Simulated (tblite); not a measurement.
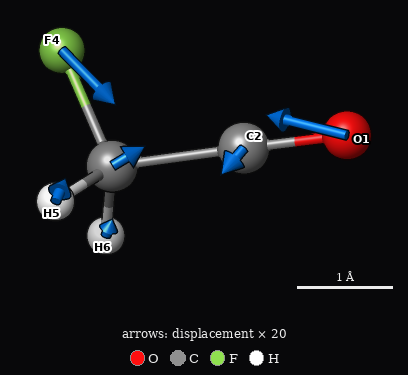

A relaxation of C₂H₂FO (charge +1). The starting structure is drawn; blue arrows show the displacements, 20 times their true length. The two geometries are superimposed by the best rigid fit.

A ball-and-stick model, seen at a tilt.

These are results of GFN2-xTB geometry optimisation, gas phase (tblite), not measurements. 

Question: What happened in the run?

Answer: The largest move after the best rigid fit is that of the O atom, 0.049 Å. Largest moves by element: O 0.049 Å, F 0.045 Å, C 0.021 Å, H 0.017 Å. Some distances before and after: C–F 1.397 → 1.352 Å, C–O 1.141 → 1.108 Å, C–C 1.450 → 1.419 Å. The energy falls by 12.6 kJ/mol in 17 geometry steps.
